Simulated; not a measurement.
# The network of 63ZnO–37GeO₂ (mol %) glass

A 63ZnO–37GeO₂ (mol %) glass at 4.60 g/cm³. The cell comes from a melt at 4000 K, run with the pair potential of Pedone and co-workers (2006) and cooled to 300 K at 50 K/ps. After that the atoms were relaxed with PBE in the fixed cell.

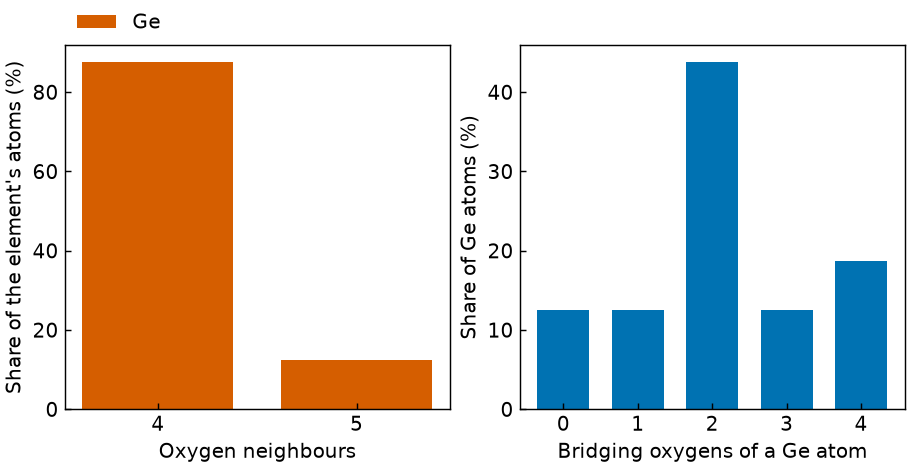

Of the 16 Ge atoms 14 have four oxygen neighbours and 2 have five. Bonds to Zn aren't counted here. An oxygen bridges where it is bound to two or more Ge atoms: 17 of the 59 oxygens do, 32 hang on one such atom and 10 on none. On average a Ge atom has 2.12 bridging oxygens. Neighbouring units (each a Ge atom with its oxygens) share one corner each, never an edge.

Unless a measurement is named, the values are calculated.

The run (relaxation of atoms, PBE, Zn27Ge16O59, 102 atoms, k-mesh 1×1×1, cutoff 420 eV) took 4 min on 4 threads of Intel Xeon Platinum 8488C (Sapphire Rapids), shared host.
